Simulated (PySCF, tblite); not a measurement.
# C₄H₄S₂: tautomers, NMR shifts

Wanted: tautomers, NMR shifts for C₄H₄S₂ (`Sc1cccs1`).

Computed with tblite 0.8.0 and PySCF 2.14.0 and routines of our own; the level stands in each step. Atoms count from 0.

## 1. The system as given

10 atoms, charge 0, multiplicity 1; geometry from: start built from the parent or by distance geometry.

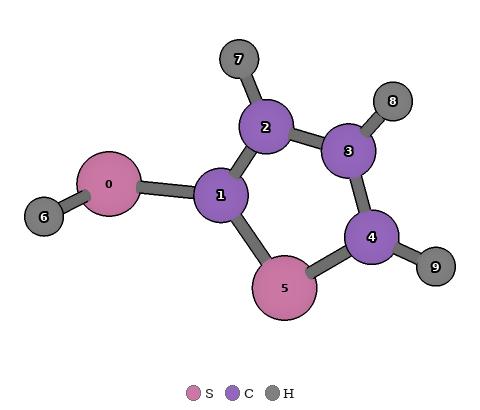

The starting geometry (sulfur pink, carbon purple, hydrogen grey).

## 2. Optimising the geometry with GFN2-xTB

Job settings and geometry (Å):

```
{"job": {"kind": "relax", "xc": "GFN2-xTB", "basis": "xTB"}, "charge": 0, "multiplicity": 1}
S      2.720200     0.033400    -0.429800
C      0.893800     0.170000    -0.317500
C      0.086400    -0.813700     0.188600
C     -1.241300    -0.487400     0.171000
C     -1.565300     0.737100    -0.274100
S     -0.084000     1.474700    -0.744500
H      3.339000     0.721200     0.603800
H      0.477600    -1.767200     0.548300
H     -2.014300    -1.199800     0.552000
H     -2.594400     1.141100    -0.342900
```

Started as:

```sh
OMP_NUM_THREADS=1 python redox_run.py task.json out
```

The driver reads the jobs from task.json and runs them one after another.

Log:

```text
step      E/eV     max force
  0    -463.70801    3.461
  1    -463.91207    1.388
  2    -463.98503    0.927
  3    -464.05899    0.715
  4    -464.11712    0.959
  5    -464.16295    0.867
  6    -464.18781    0.447
  7    -464.20187    0.527
  8    -464.21292    0.439
  9    -464.22189    0.216
 10    -464.22657    0.172
 11    -464.22975    0.157
 12    -464.23187    0.131
 13    -464.23365    0.125
 14    -464.23525    0.103
 15    -464.23654    0.102
 16    -464.23741    0.080
 17    -464.23811    0.076
 18    -464.23903    0.095
 19    -464.24039    0.107
 20    -464.24202    0.122
 21    -464.24346    0.123
 22    -464.24457    0.092
 23    -464.24552    0.080
 24    -464.24635    0.080
 25    -464.24712    0.068
 26    -464.24785    0.080
 27    -464.24865    0.088
 28    -464.24961    0.102
 29    -464.25061    0.115
 30    -464.25145    0.088
 31    -464.25218    0.088
 32    -464.25309    0.118
 33    -464.25455    0.134
 34    -464.25678    0.179
 35    -464.25966    0.196
 36    -464.26329    0.179
 37    -464.25404    0.871
 38    -464.26927    0.189
 39    -464.27249    0.185
 40    -464.27753    0.874
 41    -464.28697    0.121
 42    -464.29241    0.167
 43    -464.28432    0.897
 44    -464.29912    0.144
 45    -464.30206    0.149
 46    -464.30401    0.575
 47    -464.31000    0.138
 48    -464.31189    0.132
 49    -464.31439    0.162
 50    -464.31517    0.137
 51    -464.31854    0.104
 52    -464.32173    0.118
 53    -464.32392    0.122
 54    -464.32425    0.264
 55    -464.32566    0.084
 56    -464.32613    0.063
 57    -464.32696    0.046
 58    -464.32726    0.049
 59    -464.32757    0.049
 60    -464.32790    0.045
 61    -464.32831    0.044
 62    -464.32868    0.043
 63    -464.32896    0.046
 64    -464.32912    0.036
 65    -464.32923    0.032
 66    -464.32930    0.023
 67    -464.32936    0.017
 68    -464.32940    0.014
 69    -464.32943    0.009
```

Hardware: 1 thread of Arm Neoverse V2, shared host.

Relaxation path: (not every step is listed)

```csv
step,energy from step 0 (eV),largest force (eV/Å)
0,0.0000,3.4607
1,-0.2041,1.3883
2,-0.2770,0.9270
3,-0.3510,0.7152
4,-0.4091,0.9589
5,-0.4549,0.8674
6,-0.4798,0.4468
7,-0.4939,0.5270
8,-0.5049,0.4391
13,-0.5256,0.1250
18,-0.5310,0.0952
23,-0.5375,0.0804
28,-0.5416,0.1017
33,-0.5465,0.1343
38,-0.5613,0.1894
43,-0.5763,0.8970
48,-0.6039,0.1322
53,-0.6159,0.1218
58,-0.6193,0.0491
63,-0.6209,0.0464
64,-0.6211,0.0361
65,-0.6212,0.0318
66,-0.6213,0.0233
67,-0.6214,0.0173
68,-0.6214,0.0139
69,-0.6214,0.0093
```

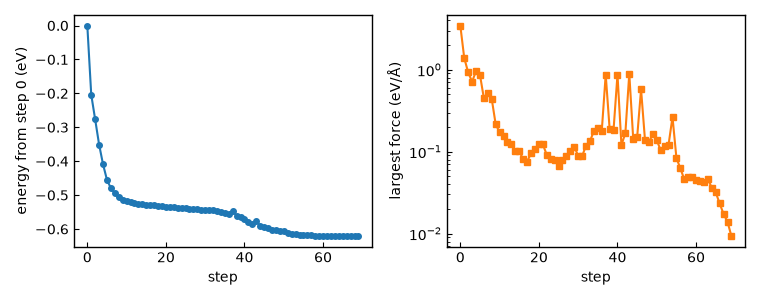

Energy and force, step by step.

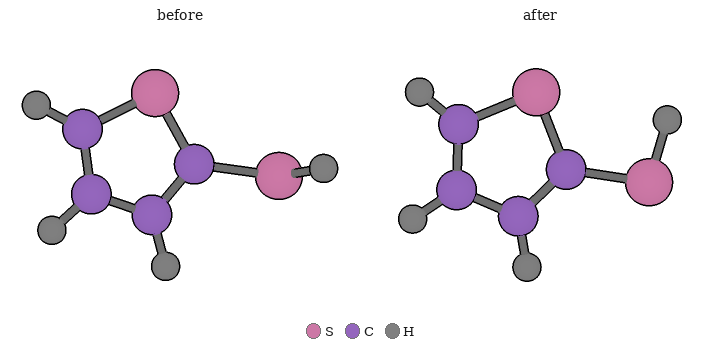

The geometry before (left) and after (right).

Close pairs (by a distance rule), those that changed most:

```csv
bond,before (Å),after (Å),change (Å)
S0–C1,1.835,1.756,-0.079
S0–H6,1.387,1.331,-0.056
C1–S5,1.685,1.736,+0.050
C2–C3,1.367,1.413,+0.046
C3–H8,1.118,1.075,-0.043
C4–H9,1.108,1.071,-0.036
C2–H7,1.092,1.074,-0.017
C3–C4,1.343,1.355,+0.013
```

The final coordinates are the input of the step that follows.

## 3. Infrared spectrum with GFN2-xTB

Job settings and geometry (Å):

```
{"job": {"kind": "ir", "xc": "GFN2-xTB", "basis": "xTB"}, "charge": 0, "multiplicity": 1}
S      2.695215    -0.060453     0.028582
C      0.942177     0.039697    -0.007066
C      0.072116    -0.978579     0.237505
C     -1.275980    -0.570085     0.125862
C     -1.409522     0.738954    -0.198615
S      0.115366     1.519308    -0.381010
H      2.905386     1.217951    -0.276722
H      0.387987    -1.974546     0.487644
H     -2.109574    -1.230633     0.283785
H     -2.305405     1.307695    -0.345020
```

Log:

```text
mode    cm-1     km/mol
  1     146.8     40.97
  2     194.0      0.64
  3     226.2      2.48
  4     413.0      0.69
  5     421.2      0.28
  6     520.1      0.47
  7     638.5      6.07
  8     719.1      7.70
  9     728.2     15.45
 10     802.4      9.87
 11     835.1     30.90
 12     844.4      0.56
 13     864.1      7.81
 14     978.1     16.59
 15    1071.9      0.35
 16    1089.2      3.77
 17    1183.0      2.54
 18    1333.8      2.85
 19    1447.3     53.98
 20    1541.3      4.19
 21    2434.7     79.21
 22    3129.5     16.57
 23    3145.1      9.36
 24    3170.5      4.21
ZPE 166.745  H(298)-E 185.298  G(298)-E 86.855 kJ/mol  S 330.18 J/(mol K)
```

Which atoms move in the most intense modes:

```csv
cm⁻¹,km/mol,atoms
147,41.0,H6 89 %
728,15.4,"H9 77 %, C4 11 %"
802,9.9,"H7 63 %, C2 16 %, H8 12 %"
835,30.9,"C4 49 %, S5 14 %, H6 14 %"
978,16.6,"C1 59 %, H7 11 %"
1447,54.0,"C2 30 %, C3 26 %, C1 25 %, C4 17 %"
2435,79.2,H6 97 %
3130,16.6,H8 83 %
```

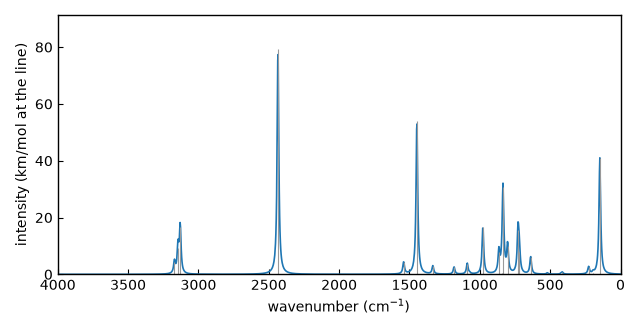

The infrared spectrum from these modes, unscaled. Lines are broadened to a width of 14 cm⁻¹ (Lorentzian).

## 4. Optimising the geometry at PBE0-D3(BJ)/def2-SVP

Settings changed since step 3:

```diff
@@ -1,2 +1,2 @@
-{"job": {"kind": "ir", "xc": "GFN2-xTB", "basis": "xTB"}, "charge": 0, "multiplicity": 1}
+{"job": {"xc": "PBE0", "basis": "def2-SVP", "d3": "d3bj", "grid": 1, "kind": "geom"}, "charge": 0, "multiplicity": 1}
 S      2.695215    -0.060453     0.028582
```

Log:

```text
step   0  E = -950.38327948  max force = 0.011867
step   1  E = -950.38462252  max force = 0.002997
step   2  E = -950.38465106  max force = 0.000282
step   3  E = -950.38465226  max force = 0.000129
optimisation converged
```

Wall time 17 s (1 thread of Arm Neoverse V2, shared host).

Along the way:

```csv
step,energy from step 0 (eV),largest force component (eV/Å)
0,0.0000,0.6102
1,-0.0365,0.1541
2,-0.0373,0.0145
3,-0.0374,0.0066
```

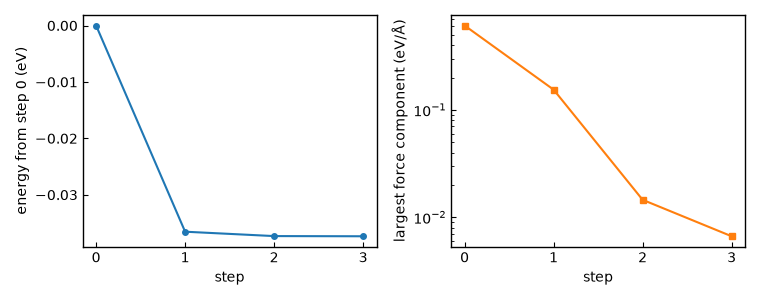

Energy and force, step by step.

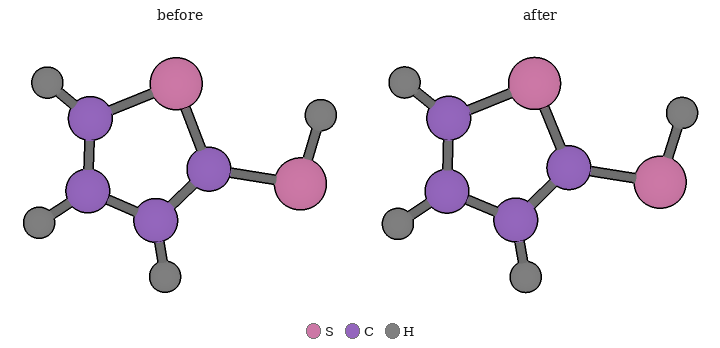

The geometry before (left) and after (right).

Close pairs (by a distance rule), those that changed most:

```csv
bond,before (Å),after (Å),change (Å)
S0–H6,1.331,1.349,+0.018
C4–H9,1.071,1.089,+0.018
C2–H7,1.074,1.091,+0.016
C3–H8,1.075,1.091,+0.016
C1–C2,1.362,1.375,+0.013
C3–C4,1.355,1.368,+0.012
C2–C3,1.413,1.424,+0.011
C1–S5,1.736,1.728,-0.008
```

The end geometry stands in the next job.

```csv
at the end point,value
point group (found at 0.08 Å tolerance),Cs
"rotational constants (GHz, main isotopes)","5.322, 1.864, 1.380"
dipole moment (D),0.71
```

## 5. Harmonic vibrations (C₄H₄S₂): PBE0-D3(BJ)/def2-SVP

Job settings and geometry (Å):

```
{"job": {"xc": "PBE0", "basis": "def2-SVP", "d3": "d3bj", "grid": 2, "kind": "hessian"}, "charge": 0, "multiplicity": 1}
S      2.705476    -0.046612     0.004397
C      0.952705     0.056251    -0.019434
C      0.085504    -0.979691     0.234428
C     -1.278239    -0.582179     0.136231
C     -1.429157     0.738105    -0.187166
S      0.096679     1.514216    -0.377306
H      2.939126     1.248148    -0.293823
H      0.415412    -1.989034     0.483052
H     -2.119438    -1.256803     0.301229
H     -2.348611     1.304411    -0.326194
```

Log:

```text
coarse grid: 10072 points
cycle   1  E = -950.2603921158  dE =  9.828e-01  |g| = 3.145e-01  |ddm| = 3.809e+00
cycle   2  E = -950.2253269048  dE =  3.507e-02  |g| = 4.732e-01  |ddm| = 9.559e-01
cycle   3  E = -950.2882841645  dE = -6.296e-02  |g| = 6.910e-02  |ddm| = 6.831e-01
cycle   4  E = -950.2895999542  dE = -1.316e-03  |g| = 2.462e-02  |ddm| = 1.212e-01
cycle   5  E = -950.2897189185  dE = -1.190e-04  |g| = 1.299e-02  |ddm| = 4.001e-02
cycle   6  E = -950.2897658241  dE = -4.691e-05  |g| = 2.733e-03  |ddm| = 1.888e-02
cycle   7  E = -950.2897676136  dE = -1.790e-06  |g| = 1.029e-03  |ddm| = 3.813e-03
final grid: 89816 points
cycle   8  E = -950.3846444178  dE = -7.846e-06  |g| = 9.311e-03  |ddm| = 3.074e-02
cycle   9  E = -950.3846160200  dE =  2.840e-05  |g| = 1.349e-02  |ddm| = 2.676e-02
cycle  10  E = -950.3846679762  dE = -5.196e-05  |g| = 1.119e-03  |ddm| = 1.780e-02
cycle  11  E = -950.3846683279  dE = -3.517e-07  |g| = 3.589e-04  |ddm| = 1.936e-03
cycle  12  E = -950.3846683609  dE = -3.297e-08  |g| = 5.680e-05  |ddm| = 4.372e-04
cycle  13  E = -950.3846683618  dE = -8.868e-10  |g| = 1.883e-05  |ddm| = 1.020e-04
cycle  14  E = -950.3846683619  dE = -8.549e-11  |g| = 1.021e-05  |ddm| = 3.673e-05
cycle  15  E = -950.3846683619  dE = -2.615e-11  |g| = 2.682e-06  |ddm| = 1.462e-05
converged SCF energy = -950.3846683619

mode    cm-1
  1    -184.9
  2     210.7
  3     244.6
  4     436.3
  5     489.4
  6     577.7
  7     657.3
  8     689.2
  9     759.7
 10     826.6
 11     864.2
 12     923.1
 13     938.3
 14    1047.9
 15    1082.2
 16    1104.9
 17    1245.0
 18    1385.4
 19    1507.5
 20    1589.7
 21    2725.1
 22    3236.2
 23    3249.0
 24    3282.2
ZPE 174.996  H(298)-E 192.744  G(298)-E 95.887 kJ/mol  S 324.86 J/(mol K)
```

Wall time 2.6 min (1 thread of Arm Neoverse V2, shared host); peak memory 1.7 GiB.

Zero-point energy 175.00 kJ/mol (xTB gave 166.75). The log holds an imaginary mode, so this geometry is no minimum and the value is not that of one.

## 6. Geometry optimisation at PBE0-D3(BJ)/def2-SVP

Job settings and geometry (Å):

```
{"job": {"xc": "PBE0", "basis": "def2-SVP", "d3": "d3bj", "grid": 1, "kind": "geom"}, "charge": 0, "multiplicity": 1}
S      2.705468    -0.048131    -0.002000
C      0.952718     0.058067    -0.012098
C      0.085522    -0.978426     0.239513
C     -1.278231    -0.582539     0.134864
C     -1.429141     0.737798    -0.188344
S      0.096657     1.513650    -0.379718
H      2.939341     1.281742    -0.147633
H      0.415495    -1.985910     0.495576
H     -2.119425    -1.256942     0.300780
H     -2.348627     1.305230    -0.322624
```

Log:

```text
step   0  E = -950.38469660  max force = 0.004415
step   1  E = -950.38231644  max force = 0.035991
step   2  E = -950.38398688  max force = 0.019251
step   3  E = -950.38445129  max force = 0.010650
step   4  E = -950.38463727  max force = 0.005334
step   5  E = -950.38470294  max force = 0.000631
step   6  E = -950.38472324  max force = 0.000806
step   7  E = -950.38476968  max force = 0.000778
step   8  E = -950.38480950  max force = 0.000772
step   9  E = -950.38493214  max force = 0.001400
step  10  E = -950.38501845  max force = 0.001180
step  11  E = -950.38520121  max force = 0.001564
step  12  E = -950.38532668  max force = 0.001778
step  13  E = -950.38561385  max force = 0.002002
step  14  E = -950.38651992  max force = 0.003625
step  15  E = -950.38671510  max force = 0.003155
step  16  E = -950.38686664  max force = 0.001389
step  17  E = -950.38689549  max force = 0.000489
step  18  E = -950.38690009  max force = 0.000535
step  19  E = -950.38690270  max force = 0.000097
optimisation converged
```

Run time: 77 s. Hardware: 1 thread of Arm Neoverse V2, shared host.

The steps of the relaxation: (the energy doesn't fall at every step)

```csv
step,energy from step 0 (eV),largest force component (eV/Å)
0,0.0000,0.2270
1,0.0648,1.8507
2,0.0193,0.9899
3,0.0067,0.5476
4,0.0016,0.2743
5,-0.0002,0.0324
6,-0.0007,0.0414
7,-0.0020,0.0400
8,-0.0031,0.0397
9,-0.0064,0.0720
10,-0.0088,0.0607
11,-0.0137,0.0804
12,-0.0171,0.0914
13,-0.0250,0.1029
14,-0.0496,0.1864
15,-0.0549,0.1622
16,-0.0590,0.0714
17,-0.0598,0.0251
18,-0.0600,0.0275
19,-0.0600,0.0050
```

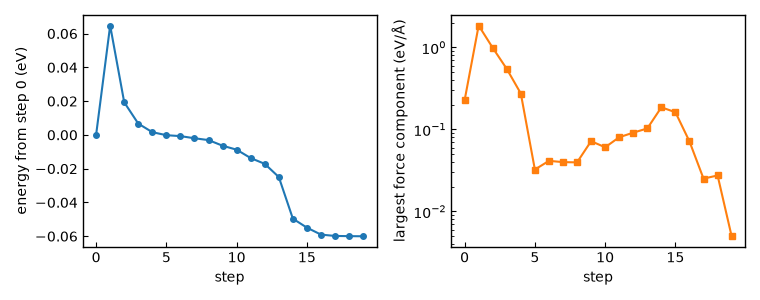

Energy and largest force along the relaxation.

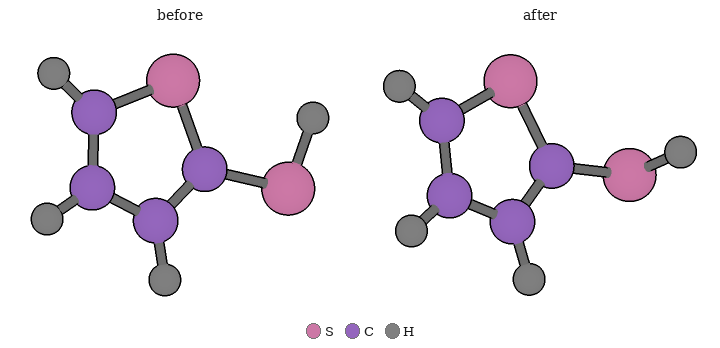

Before and after, at one scale.

Distances of close pairs at the start and the end, largest changes first:

```csv
bond,before (Å),after (Å),change (Å)
C4–S5,1.722,1.714,-0.008
C1–S5,1.728,1.733,+0.004
C3–C4,1.368,1.372,+0.004
S0–H6,1.358,1.354,-0.004
C2–C3,1.424,1.421,-0.003
S0–C1,1.756,1.757,+0.001
C4–H9,1.089,1.090,+0.001
C1–C2,1.375,1.375,+0.001
```

The final coordinates are the input of the step that follows.

```csv
at the end point,value
point group (found at 0.08 Å tolerance),C1
"rotational constants (GHz, main isotopes)","5.317, 1.851, 1.386"
dipole moment (D),1.47
```

## 7. Harmonic vibrations (C4H4S2): PBE0-D3(BJ)/def2-SVP

Job settings and geometry (Å):

```
{"job": {"xc": "PBE0", "basis": "def2-SVP", "d3": "d3bj", "grid": 2, "kind": "hessian"}, "charge": 0, "multiplicity": 1}
S      2.653594     0.190608    -0.518661
C      0.917266     0.169737    -0.250782
C      0.158892    -0.884623     0.201971
C     -1.231265    -0.592128     0.224360
C     -1.508177     0.677841    -0.213844
S     -0.086060     1.518104    -0.671287
H      2.993161     0.926408     0.566267
H      0.602284    -1.832443     0.509214
H     -1.998672    -1.291863     0.557966
H     -2.481226     1.162844    -0.286831
```

Log:

```text
coarse grid: 10072 points
cycle   1  E = -950.2670362613  dE =  9.710e-01  |g| = 2.868e-01  |ddm| = 3.804e+00
cycle   2  E = -950.2450746891  dE =  2.196e-02  |g| = 4.048e-01  |ddm| = 8.022e-01
cycle   3  E = -950.2903299782  dE = -4.526e-02  |g| = 7.353e-02  |ddm| = 5.669e-01
cycle   4  E = -950.2919157185  dE = -1.586e-03  |g| = 2.131e-02  |ddm| = 1.374e-01
cycle   5  E = -950.2920006626  dE = -8.494e-05  |g| = 1.227e-02  |ddm| = 3.963e-02
cycle   6  E = -950.2920420589  dE = -4.140e-05  |g| = 2.772e-03  |ddm| = 1.893e-02
cycle   7  E = -950.2920439875  dE = -1.929e-06  |g| = 8.511e-04  |ddm| = 3.809e-03
final grid: 89816 points
cycle   8  E = -950.3869110162  dE = -7.943e-06  |g| = 9.296e-03  |ddm| = 2.803e-02
cycle   9  E = -950.3868798402  dE =  3.118e-05  |g| = 1.379e-02  |ddm| = 2.798e-02
cycle  10  E = -950.3869344401  dE = -5.460e-05  |g| = 1.210e-03  |ddm| = 1.902e-02
cycle  11  E = -950.3869348512  dE = -4.110e-07  |g| = 3.761e-04  |ddm| = 2.044e-03
cycle  12  E = -950.3869348875  dE = -3.630e-08  |g| = 5.215e-05  |ddm| = 4.552e-04
cycle  13  E = -950.3869348881  dE = -6.658e-10  |g| = 2.267e-05  |ddm| = 9.896e-05
cycle  14  E = -950.3869348882  dE = -1.135e-10  |g| = 1.216e-05  |ddm| = 3.965e-05
cycle  15  E = -950.3869348883  dE = -3.956e-11  |g| = 2.375e-06  |ddm| = 1.657e-05
converged SCF energy = -950.3869348883

mode    cm-1
  1     140.9
  2     202.7
  3     249.7
  4     440.9
  5     482.6
  6     584.9
  7     668.2
  8     718.6
  9     763.0
 10     852.5
 11     874.6
 12     932.2
 13     952.2
 14    1016.7
 15    1084.4
 16    1097.5
 17    1231.7
 18    1385.1
 19    1495.8
 20    1587.0
 21    2672.6
 22    3237.7
 23    3252.0
 24    3273.4
ZPE 174.635  H(298)-E 192.519  G(298)-E 95.145 kJ/mol  S 326.59 J/(mol K)
```

It took 2.5 min on 1 thread of Arm Neoverse V2, shared host; peak memory 1.7 GiB.

Zero-point energy 174.63 kJ/mol (xTB gave 166.75).

## 8. Single point (C₄H₄S₂): wB97X-D3(BJ)/def2-TZVP

Geometry: PBE0-D3(BJ)/def2-SVP.

Settings changed since step 7:

```diff
@@ -1,2 +1,2 @@
-{"job": {"xc": "PBE0", "basis": "def2-SVP", "d3": "d3bj", "grid": 2, "kind": "hessian"}, "charge": 0, "multiplicity": 1}
+{"job": {"kind": "sp", "xc": "wB97X", "basis": "def2-TZVP", "d3": "d3bj", "grid": 2}, "charge": 0, "multiplicity": 1}
 S      2.653594     0.190608    -0.518661
```

Log:

```text
coarse grid: 10072 points
cycle   1  E = -951.3456195038  dE =  1.266e+00  |g| = 3.291e-01  |ddm| = 2.780e+00
cycle   2  E = -951.3687083373  dE = -2.309e-02  |g| = 2.591e-01  |ddm| = 5.356e-01
cycle   3  E = -951.3828773392  dE = -1.417e-02  |g| = 6.394e-02  |ddm| = 2.134e-01
cycle   4  E = -951.3840658261  dE = -1.188e-03  |g| = 2.446e-02  |ddm| = 1.141e-01
cycle   5  E = -951.3842362057  dE = -1.704e-04  |g| = 8.715e-03  |ddm| = 3.964e-02
cycle   6  E = -951.3842583542  dE = -2.215e-05  |g| = 2.398e-03  |ddm| = 1.503e-02
cycle   7  E = -951.3842605509  dE = -2.197e-06  |g| = 8.871e-04  |ddm| = 5.776e-03
final grid: 89816 points
cycle   8  E = -951.3798790282  dE = -3.214e-05  |g| = 3.054e-03  |ddm| = 3.070e-02
cycle   9  E = -951.3798797551  dE = -7.270e-07  |g| = 2.601e-03  |ddm| = 4.103e-03
cycle  10  E = -951.3798812015  dE = -1.446e-06  |g| = 2.349e-04  |ddm| = 1.947e-03
cycle  11  E = -951.3798812207  dE = -1.912e-08  |g| = 1.235e-04  |ddm| = 4.630e-04
cycle  12  E = -951.3798812246  dE = -3.983e-09  |g| = 3.180e-05  |ddm| = 1.773e-04
converged SCF energy = -951.3798812246
```

Wall time 11 s (1 thread of Arm Neoverse V2, shared host); peak memory 0.78 GiB.

## 9. Single point (C₄H₄S₂): wB97X-D3(BJ)/def2-TZVP in toluene

Geometry: PBE0-D3(BJ)/def2-SVP.

Settings changed since step 8:

```diff
@@ -1,2 +1,2 @@
-{"job": {"kind": "sp", "xc": "wB97X", "basis": "def2-TZVP", "d3": "d3bj", "grid": 2}, "charge": 0, "multiplicity": 1}
+{"job": {"kind": "sp", "xc": "wB97X", "basis": "def2-TZVP", "d3": "d3bj", "grid": 2, "solvent": "toluene"}, "charge": 0, "multiplicity": 1}
 S      2.653594     0.190608    -0.518661
```

Log:

```text
final grid: 89816 points
cycle   1  E = -951.3825507766  dE = -1.426e-04  |g| = 6.931e-03  |ddm| = 7.740e-02
cycle   2  E = -951.3825634242  dE = -1.265e-05  |g| = 4.919e-03  |ddm| = 2.773e-02
cycle   3  E = -951.3825693953  dE = -5.971e-06  |g| = 1.440e-03  |ddm| = 5.520e-03
cycle   4  E = -951.3825701175  dE = -7.222e-07  |g| = 5.785e-04  |ddm| = 5.019e-03
cycle   5  E = -951.3825702634  dE = -1.459e-07  |g| = 1.070e-04  |ddm| = 2.832e-03
cycle   6  E = -951.3825702698  dE = -6.380e-09  |g| = 4.765e-05  |ddm| = 5.307e-04
converged SCF energy = -951.3825702698
```

It took 9.5 s on 1 thread of Arm Neoverse V2, shared host; peak memory 0.81 GiB.

## 10. Single point (C4H4S2): wB97X-D3(BJ)/def2-TZVP in dichloromethane

Geometry: PBE0-D3(BJ)/def2-SVP.

Settings changed since step 9:

```diff
@@ -1,2 +1,2 @@
-{"job": {"kind": "sp", "xc": "wB97X", "basis": "def2-TZVP", "d3": "d3bj", "grid": 2, "solvent": "toluene"}, "charge": 0, "multiplicity": 1}
+{"job": {"kind": "sp", "xc": "wB97X", "basis": "def2-TZVP", "d3": "d3bj", "grid": 2, "solvent": "dichloromethane"}, "charge": 0, "multiplicity": 1}
 S      2.653594     0.190608    -0.518661
```

Log:

```text
final grid: 89816 points
cycle   1  E = -951.3848469262  dE = -4.724e-04  |g| = 1.188e-02  |ddm| = 1.402e-01
cycle   2  E = -951.3848953154  dE = -4.839e-05  |g| = 7.597e-03  |ddm| = 5.102e-02
cycle   3  E = -951.3849105451  dE = -1.523e-05  |g| = 2.641e-03  |ddm| = 1.149e-02
cycle   4  E = -951.3849134543  dE = -2.909e-06  |g| = 1.108e-03  |ddm| = 1.107e-02
cycle   5  E = -951.3849139603  dE = -5.060e-07  |g| = 2.176e-04  |ddm| = 5.047e-03
cycle   6  E = -951.3849139840  dE = -2.370e-08  |g| = 8.965e-05  |ddm| = 9.477e-04
cycle   7  E = -951.3849139894  dE = -5.394e-09  |g| = 3.840e-05  |ddm| = 2.925e-04
converged SCF energy = -951.3849139894
```

Run time: 10 s. Hardware: 1 thread of Arm Neoverse V2, shared host; peak memory 0.81 GiB.

(Part 1 of 4 ends here.)
